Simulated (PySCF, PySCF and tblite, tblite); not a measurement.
# C4H6F2: telling isomers apart by computed NMR, part 2 of 4

PySCF and tblite. Atoms count from 0. Earlier steps stand in the parts before.

### Step 6. Couplings, isomer A, conformer 1: B3LYP/pcJ-1+6-31G*

What the job is given:

```
{"job": {"xc": "B3LYP", "basis": {"default": "6-31G*", "H": "pcJ-1", "F": "pcJ-1"}, "nuclei": ["H", "F", "P", "Si", "B"], "kind": "j"}, "charge": 0, "multiplicity": 1}
C     -1.521336     0.241839     0.540194
C     -0.494702    -0.488607    -0.319606
F     -0.168227    -1.682797     0.295535
C      0.737209     0.334567    -0.533627
C      1.927321    -0.006186    -0.079382
F      3.003288     0.767582    -0.281952
H     -1.079668     0.502054     1.498933
H     -2.380752    -0.401228     0.712106
H     -1.847007     1.147579     0.037799
H     -0.934493    -0.766379    -1.288761
H      0.597456     1.254130    -1.080714
H      2.162108    -0.903238     0.473448
```

What it wrote:

```text
coarse grid: 10240 points
cycle   1  E = -355.6397479869  dE =  6.240e-01  |g| = 6.679e-01  |ddm| = 2.867e+00
cycle   2  E = -355.5823521338  dE =  5.740e-02  |g| = 9.356e-01  |ddm| = 9.878e-01
cycle   3  E = -355.7153726382  dE = -1.330e-01  |g| = 8.089e-02  |ddm| = 5.731e-01
cycle   4  E = -355.7165184402  dE = -1.146e-03  |g| = 3.254e-02  |ddm| = 7.911e-02
cycle   5  E = -355.7167356871  dE = -2.172e-04  |g| = 9.839e-03  |ddm| = 3.062e-02
cycle   6  E = -355.7167553711  dE = -1.968e-05  |g| = 4.146e-03  |ddm| = 1.107e-02
cycle   7  E = -355.7167593041  dE = -3.933e-06  |g| = 8.474e-04  |ddm| = 3.729e-03
final grid: 100272 points
cycle   8  E = -355.7046833741  dE = -9.402e-05  |g| = 7.688e-03  |ddm| = 1.849e-02
cycle   9  E = -355.7046724519  dE =  1.092e-05  |g| = 1.127e-02  |ddm| = 1.201e-02
cycle  10  E = -355.7046949309  dE = -2.248e-05  |g| = 1.215e-03  |ddm| = 7.192e-03
cycle  11  E = -355.7046951865  dE = -2.557e-07  |g| = 3.677e-04  |ddm| = 1.130e-03
cycle  12  E = -355.7046952112  dE = -2.464e-08  |g| = 1.761e-04  |ddm| = 3.988e-04
cycle  13  E = -355.7046952190  dE = -7.780e-09  |g| = 2.352e-05  |ddm| = 1.579e-04
cycle  14  E = -355.7046952191  dE = -1.241e-10  |g| = 7.366e-06  |ddm| = 2.484e-05
converged SCF energy = -355.7046952191

Indirect spin-spin couplings (Hz)
  i      j    bonds     total        FC       PSO       DSO        SD
  2 F    5 F    4     -6.837    -1.841    -3.285    -0.953    -0.759
  2 F    6 H    3      8.765     7.718     1.674    -0.242    -0.385
  2 F    7 H    3      8.741     7.726     1.547    -0.106    -0.426
  2 F    8 H    3     48.774    50.607     0.373    -2.064    -0.142
  2 F    9 H    2     54.788    50.839     8.503    -0.875    -3.679
  2 F   10 H    3     24.277    26.451    -0.003    -2.060    -0.111
  2 F   11 H    4      2.417     2.259    -1.215     1.358     0.014
  5 F    6 H    5      0.930     0.248     0.591    -0.439     0.531
  5 F    7 H    5      2.711     2.812     1.036    -1.097    -0.041
  5 F    8 H    5     -0.517    -0.222     0.548    -0.665    -0.178
  5 F    9 H    4      6.197     6.160     1.168    -1.200     0.069
  5 F   10 H    3     16.291    21.510    -4.099    -0.273    -0.847
  5 F   11 H    2     88.652    87.982     4.772    -1.686    -2.416
  6 H    7 H    2    -13.017   -12.479     1.999    -2.537         -
  6 H    8 H    2    -14.617   -14.082     2.069    -2.604         -
  6 H    9 H    3     12.725    13.689     1.880    -2.843         -
  6 H   10 H    4     -0.341    -0.181     0.356    -0.516         -
  7 H    8 H    2    -14.605   -14.052     2.135    -2.688         -
  7 H    9 H    3      4.395     4.502     0.245    -0.353         -
  7 H   11 H    5     -0.713    -0.418     0.768    -1.064         -
  8 H    9 H    3      2.068     2.135     0.273    -0.340         -
  8 H   10 H    4      0.967     0.624    -0.733     1.076         -
  8 H   11 H    5     -0.345     0.060     0.843    -1.249         -
  9 H   10 H    3      3.032     3.081     0.280    -0.328         -
  9 H   11 H    4     -3.226    -2.768     0.913    -1.371         -
 10 H   11 H    3     10.548    12.116     1.646    -3.213         -
```

Run time: 17 s. Hardware: 1 thread of Arm Neoverse V1, shared host.

Key values: HOMO -7.10 eV, LUMO 0.33 eV; dipole 1.92 D.

### Step 7. Couplings, isomer A, conformer 2: B3LYP/pcJ-1+6-31G*

What the job is given:

```
{"job": {"xc": "B3LYP", "basis": {"default": "6-31G*", "H": "pcJ-1", "F": "pcJ-1"}, "nuclei": ["H", "F", "P", "Si", "B"], "kind": "j"}, "charge": 0, "multiplicity": 1}
C     -1.579923    -0.098453     0.593866
C     -0.418124    -0.178499    -0.388285
F     -0.594847    -1.296924    -1.189395
C      0.896026    -0.297889     0.317763
C      1.849481     0.607603     0.221831
F      3.005733     0.490593     0.886746
H     -2.520168    -0.053270     0.050394
H     -1.477597     0.790414     1.209271
H     -1.587386    -0.978360     1.232276
H     -0.419228     0.679457    -1.072467
H      1.038522    -1.182698     0.920317
H      1.808710     1.517341    -0.360994
```

What it wrote:

```text
coarse grid: 10240 points
cycle   1  E = -355.6344246453  dE =  6.249e-01  |g| = 6.825e-01  |ddm| = 2.861e+00
cycle   2  E = -355.5598098778  dE =  7.461e-02  |g| = 9.880e-01  |ddm| = 1.013e+00
cycle   3  E = -355.7143171514  dE = -1.545e-01  |g| = 9.011e-02  |ddm| = 6.144e-01
cycle   4  E = -355.7159056900  dE = -1.589e-03  |g| = 3.487e-02  |ddm| = 9.490e-02
cycle   5  E = -355.7161686385  dE = -2.629e-04  |g| = 9.768e-03  |ddm| = 3.118e-02
cycle   6  E = -355.7161855041  dE = -1.687e-05  |g| = 4.605e-03  |ddm| = 1.107e-02
cycle   7  E = -355.7161903341  dE = -4.830e-06  |g| = 8.067e-04  |ddm| = 4.061e-03
final grid: 100272 points
cycle   8  E = -355.7045903481  dE = -9.408e-05  |g| = 8.212e-03  |ddm| = 2.093e-02
cycle   9  E = -355.7045749907  dE =  1.536e-05  |g| = 1.260e-02  |ddm| = 1.340e-02
cycle  10  E = -355.7046032882  dE = -2.830e-05  |g| = 1.293e-03  |ddm| = 8.335e-03
cycle  11  E = -355.7046036074  dE = -3.191e-07  |g| = 3.835e-04  |ddm| = 1.211e-03
cycle  12  E = -355.7046036351  dE = -2.775e-08  |g| = 1.879e-04  |ddm| = 4.179e-04
cycle  13  E = -355.7046036434  dE = -8.270e-09  |g| = 2.383e-05  |ddm| = 1.646e-04
cycle  14  E = -355.7046036435  dE = -1.245e-10  |g| = 7.760e-06  |ddm| = 2.536e-05
converged SCF energy = -355.7046036435

Indirect spin-spin couplings (Hz)
  i      j    bonds     total        FC       PSO       DSO        SD
  2 F    5 F    4     -2.256    12.947    -9.148    -0.901    -5.154
  2 F    6 H    3      4.846     3.758     1.690    -0.195    -0.408
  2 F    7 H    3     43.425    45.204     0.410    -2.088    -0.100
  2 F    8 H    3      9.261     8.070     1.807    -0.246    -0.370
  2 F    9 H    2     55.317    50.972     8.754    -0.881    -3.528
  2 F   10 H    3      9.400     7.860     1.561    -0.167     0.146
  2 F   11 H    4     -5.979    -4.938     0.810    -0.801    -1.050
  5 F    6 H    5      2.614     2.809     0.902    -1.065    -0.032
  5 F    7 H    5      0.740     0.282     0.434    -0.453     0.477
  5 F    8 H    5     -0.356    -0.224     0.660    -0.637    -0.154
  5 F    9 H    4     -2.669    -1.819     0.137    -1.061     0.074
  5 F   10 H    3     15.871    21.193    -4.161    -0.252    -0.910
  5 F   11 H    2     86.512    86.192     4.588    -1.763    -2.504
  6 H    7 H    2    -14.479   -13.923     2.127    -2.684         -
  6 H    8 H    2    -13.391   -12.867     2.014    -2.537         -
  6 H    9 H    3      4.531     4.628     0.184    -0.281         -
  6 H   10 H    4     -0.407     0.063     1.111    -1.582         -
  6 H   11 H    5     -0.932    -0.666     0.577    -0.844         -
  7 H    8 H    2    -14.485   -13.955     2.068    -2.598         -
  7 H    9 H    3      1.818     1.911     0.256    -0.350         -
  7 H   10 H    4     -0.162     0.032     0.414    -0.608         -
  7 H   11 H    5     -0.177    -0.150    -0.106     0.079         -
  8 H    9 H    3     12.530    13.502     1.857    -2.830         -
  8 H   11 H    5     -0.299     0.088     0.783    -1.170         -
  9 H   10 H    3      9.539    10.554     1.774    -2.789         -
 10 H   11 H    3     10.719    12.270     1.675    -3.227         -
```

Run time: 17 s. Hardware: 1 thread of Arm Neoverse V1, shared host.

In short: HOMO -7.39 eV, LUMO 0.06 eV; dipole 2.01 D.

### Step 8. Couplings, isomer A, conformer 3: B3LYP/pcJ-1+6-31G*

What the job is given:

```
{"job": {"xc": "B3LYP", "basis": {"default": "6-31G*", "H": "pcJ-1", "F": "pcJ-1"}, "nuclei": ["H", "F", "P", "Si", "B"], "kind": "j"}, "charge": 0, "multiplicity": 1}
C      1.363797     0.412877     0.221344
C      0.365228    -0.707789     0.460200
F      0.893994    -1.887671    -0.044094
C     -0.984139    -0.511213    -0.160997
C     -1.464835     0.636602    -0.596247
F     -2.695858     0.718677    -1.121714
H      2.336546     0.112066     0.602852
H      1.045682     1.312250     0.739031
H      1.454270     0.615058    -0.842659
H      0.245651    -0.893545     1.539311
H     -1.580925    -1.408083    -0.249049
H     -0.978213     1.600086    -0.574006
```

What it wrote:

```text
coarse grid: 10240 points
cycle   1  E = -355.6349900623  dE =  6.268e-01  |g| = 6.813e-01  |ddm| = 2.876e+00
cycle   2  E = -355.5649078657  dE =  7.008e-02  |g| = 9.806e-01  |ddm| = 1.020e+00
cycle   3  E = -355.7141891887  dE = -1.493e-01  |g| = 8.904e-02  |ddm| = 6.090e-01
cycle   4  E = -355.7156785392  dE = -1.489e-03  |g| = 3.462e-02  |ddm| = 9.149e-02
cycle   5  E = -355.7159465153  dE = -2.680e-04  |g| = 5.850e-03  |ddm| = 3.006e-02
cycle   6  E = -355.7159519784  dE = -5.463e-06  |g| = 3.238e-03  |ddm| = 6.854e-03
cycle   7  E = -355.7159543320  dE = -2.354e-06  |g| = 8.280e-04  |ddm| = 3.117e-03
final grid: 100272 points
cycle   8  E = -355.7025072553  dE = -9.535e-05  |g| = 8.188e-03  |ddm| = 2.149e-02
cycle   9  E = -355.7024917034  dE =  1.555e-05  |g| = 1.239e-02  |ddm| = 1.381e-02
cycle  10  E = -355.7025207254  dE = -2.902e-05  |g| = 1.421e-03  |ddm| = 8.588e-03
cycle  11  E = -355.7025211119  dE = -3.865e-07  |g| = 3.577e-04  |ddm| = 1.255e-03
cycle  12  E = -355.7025211351  dE = -2.323e-08  |g| = 1.890e-04  |ddm| = 4.238e-04
cycle  13  E = -355.7025211434  dE = -8.229e-09  |g| = 2.804e-05  |ddm| = 1.674e-04
cycle  14  E = -355.7025211435  dE = -1.787e-10  |g| = 6.805e-06  |ddm| = 2.694e-05
converged SCF energy = -355.7025211435

Indirect spin-spin couplings (Hz)
  i      j    bonds     total        FC       PSO       DSO        SD
  2 F    5 F    4     -2.405    10.702    -9.846    -0.904    -2.357
  2 F    6 H    3     12.319    11.254     1.652    -0.035    -0.552
  2 F    7 H    3     45.697    47.322     0.525    -2.055    -0.095
  2 F    8 H    3      4.557     3.570     1.540    -0.340    -0.212
  2 F    9 H    2     53.616    50.225     8.136    -0.876    -3.869
  2 F   10 H    3     14.265    13.062     1.282     0.184    -0.263
  2 F   11 H    4     -4.453    -3.928     1.195    -1.116    -0.603
  5 F    6 H    5     -0.941    -0.507     0.810    -1.193    -0.051
  5 F    7 H    5      0.177     0.739     0.084    -0.672     0.027
  5 F    8 H    5     -0.420    -0.094     0.183    -0.572     0.063
  5 F    9 H    4      7.537     7.163     1.243    -1.107     0.238
  5 F   10 H    3     19.705    24.829    -4.052    -0.198    -0.875
  5 F   11 H    2     86.961    86.351     4.795    -1.680    -2.505
  6 H    7 H    2    -15.310   -14.805     2.080    -2.586         -
  6 H    8 H    2    -13.752   -13.242     1.960    -2.470         -
  6 H    9 H    3      3.720     3.850     0.269    -0.398         -
  6 H   10 H    4      1.384     1.924     1.315    -1.855         -
  6 H   11 H    5     -0.219     0.084     0.683    -0.987         -
  7 H    8 H    2    -13.489   -12.987     2.041    -2.542         -
  7 H    9 H    3      2.518     2.577     0.127    -0.186         -
  7 H   10 H    4     -0.688    -0.077     1.123    -1.733         -
  7 H   11 H    5      0.562    -0.086    -1.547     2.195         -
  8 H    9 H    3     12.245    13.208     1.856    -2.819         -
  8 H   10 H    4     -0.937    -0.467     0.916    -1.386         -
  8 H   11 H    5      0.562     0.120    -1.030     1.473         -
  9 H   10 H    3      3.008     3.201     0.477    -0.671         -
  9 H   11 H    4     -3.172    -2.814     0.507    -0.865         -
 10 H   11 H    3     11.312    12.867     1.652    -3.207         -
```

It took 17 s on 1 thread of Arm Neoverse V1, shared host.

This run: HOMO -7.33 eV, LUMO 0.06 eV; dipole 2.15 D.

### Step 9. Averages, isomer A: properties at PBE0/pcSseg-1

What the job is given:

```
{"job": {"study": "conf", "smiles": "C[C@H](F)/C=C/F", "search": {"seed": 4616, "n_embed": 60, "ff_keep": 14, "window": 2.5, "nmax": 6, "temps": [250, 298.15, 350], "t_ref": 298.15, "order": 0.002}, "level": {"nmr": {"xc": "PBE0", "basis": "pcSseg-1"}, "j": {"xc": "B3LYP", "basis": {"default": "6-31G*", "H": "pcJ-1", "F": "pcJ-1"}, "nuclei": ["H", "F", "P", "Si", "B"]}}, "kind": "conf"}, "charge": 0, "multiplicity": 1}
C     -1.521336     0.241839     0.540194
C     -0.494702    -0.488607    -0.319606
F     -0.168227    -1.682797     0.295535
C      0.737209     0.334567    -0.533627
C      1.927321    -0.006186    -0.079382
F      3.003288     0.767582    -0.281952
H     -1.079668     0.502054     1.498933
H     -2.380752    -0.401228     0.712106
H     -1.847007     1.147579     0.037799
H     -0.934493    -0.766379    -1.288761
H      0.597456     1.254130    -1.080714
H      2.162108    -0.903238     0.473448
```

What it wrote:

```text
conformer  sym    E(xTB)   E(DFT)   G(298.15 K)  weight  dipole/D
    1     C1      0.000    0.000    0.000   0.5960    1.874
    2     C1      0.870    0.407    0.304   0.3565    2.035
    3     C1      1.662    1.440    1.499   0.0475    2.157

mean shielding (ppm) by class
class atoms           250 K   298.15 K      350 K
  0 C  0            161.205    161.283    161.369
  1 C  1             97.213     97.275     97.331
  2 F  2            381.917    381.148    380.508
  3 C  3             66.674     66.579     66.494
  4 C  4             26.689     26.665      26.65
  5 F  5            297.719    297.484    297.302
  6 H  6,7,8         30.265     30.265     30.265
  7 H  9             26.364     26.374      26.38
  8 H  10            26.068     26.048      26.03
  9 H  11            24.645     24.653     24.661
```

The search (ETKDG and KDG, MMFF94s, GFN2-xTB) embedded 60 structures, kept 3 distinct ones after the force field and 3 after xTB; 3 were carried on (window 2.5 kcal/mol at the search's own energies). Energies: PBE0/pcSseg-1 with D3(BJ).

Conformer by conformer (298 K):

| no. | group | mirror pair | ΔE xTB | ΔE DFT | ΔG | weight (%) | μ (D) | F2–C1–C3–C4 (°) | A, B, C (GHz) |
| --- | --- | --- | --- | --- | --- | --- | --- | --- | --- |
| 1 | C1 | no | 0.00 | 0.00 | 0.00 | 59.6 | 1.87 | -6 | 7.69, 1.88, 1.63 |
| 2 | C1 | no | 0.87 | 0.41 | 0.30 | 35.7 | 2.04 | 123 | 8.03, 1.69, 1.51 |
| 3 | C1 | no | 1.66 | 1.44 | 1.50 | 4.7 | 2.16 | -139 | 7.75, 1.81, 1.54 |

Energies in kcal/mol. ΔG holds xTB vibrations and rotation, symmetry numbers and mirror pairs.

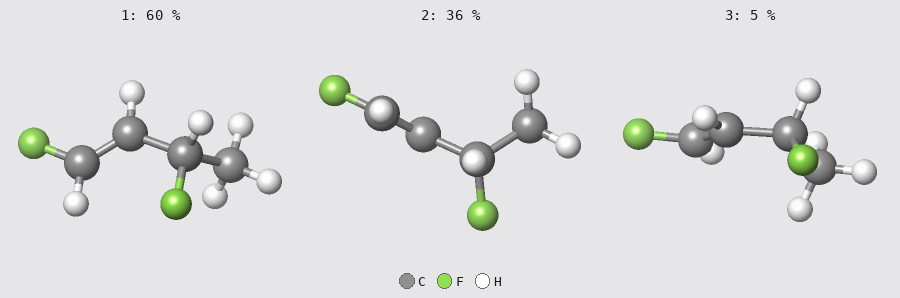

The conformers with their weights.

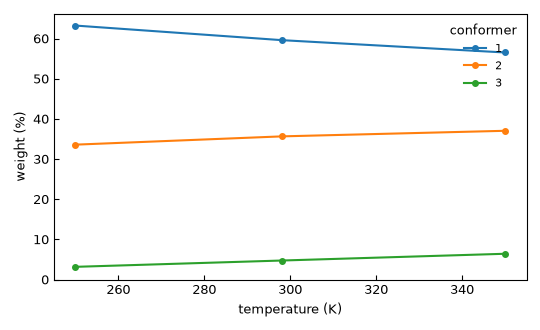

Weights against temperature.

How the weights hang on the way they are made:

| scheme | 1 | 2 | 3 | mean μ (D) |
| --- | --- | --- | --- | --- |
| DFT free energy | 60 | 36 | 5 | 1.95 |
| DFT energy, symmetry counted | 63 | 32 | 6 | 1.94 |
| DFT energy alone | 63 | 32 | 6 | 1.94 |
| xTB energy, symmetry counted | 77 | 18 | 5 | 1.92 |
| xTB free energy | 75 | 21 | 4 | 1.92 |
| lowest conformer only | 100 | 0 | 0 | 1.87 |
| equal weights | 33 | 33 | 33 | 2.02 |
| conformers found from three starts alone | 63 | 37 | 0 | 1.93 |

Shifts against references run at the same level (1H TMS 31.72, 13C TMS 186.9, 19F CFCl3 170.9 ppm of shielding), by class of atoms, at 298 K:

| atoms | environment | no. 1 | no. 2 | no. 3 | average |
| --- | --- | --- | --- | --- | --- |
| C4 | alkene CH | 159.8 | 161.1 | 159.7 | 160.3 |
| C3 | alkene CH | 119.5 | 121.4 | 123.0 | 120.3 |
| C1 | allylic sp3 CH bonded to F | 90.2 | 89.0 | 87.7 | 89.7 |
| C0 | methyl carbon | 25.8 | 26.1 | 20.4 | 25.6 |
| H11 | hydrogen on an alkene CH | 7.13 | 6.98 | 6.80 | 7.06 |
| H10 | hydrogen on an alkene CH | 5.49 | 5.89 | 6.24 | 5.67 |
| H9 | hydrogen on an allylic sp3 CH bonded to F | 5.51 | 5.04 | 5.51 | 5.34 |
| H6, H7, H8 | hydrogen on a methyl carbon | 1.45 | 1.46 | 1.45 | 1.45 |
| F5 | vinylic fluorine | -129.7 | -121.4 | -125.7 | -126.5 |
| F2 | fluorine on an sp3 carbon | -219.0 | -197.0 | -199.0 | -210.2 |

Couplings (Hz, B3LYP/pcJ-1+6-31G*; one pair named for each class), from conformers that hold 100 % of the weight:

| pair | bonds | no. 1 | no. 2 | no. 3 | average |
| --- | --- | --- | --- | --- | --- |
| F5–H11 | 2 | 88.7 | 86.5 | 87.0 | 87.8 |
| F2–H9 | 2 | 54.8 | 55.3 | 53.6 | 54.9 |
| H6–H7 | 2 | -14.1 | -14.1 | -14.2 | -14.1 |
| F2–H6 | 3 | 22.1 | 19.2 | 20.9 | 21.0 |
| F2–H10 | 3 | 24.3 | 9.4 | 14.3 | 18.5 |
| F5–H10 | 3 | 16.3 | 15.9 | 19.7 | 16.3 |
| H10–H11 | 3 | 10.6 | 10.7 | 11.3 | 10.7 |
| H6–H9 | 3 | 6.4 | 6.3 | 6.2 | 6.3 |
| H9–H10 | 3 | 3.0 | 9.5 | 3.0 | 5.3 |
| F2–F5 | 4 | -6.8 | -2.3 | -2.4 | -5.0 |
| F5–H9 | 4 | 6.2 | -2.7 | 7.5 | 3.1 |
| H9–H11 | 4 | -3.2 | 0.0 | -3.2 | -2.1 |
| F2–H11 | 4 | 2.4 | -6.0 | -4.5 | -0.9 |

Effective distances for nuclear Overhauser effects, ⟨r⁻⁶⟩^(−1/6) over all pairs of two classes (Å): H6···H9 2.61; H9···H10 2.67; H9···H11 2.86; H6···H10 3.03; H10···H11 3.09; H6···H11 3.81.

(Part 2 of 4 ends here.)
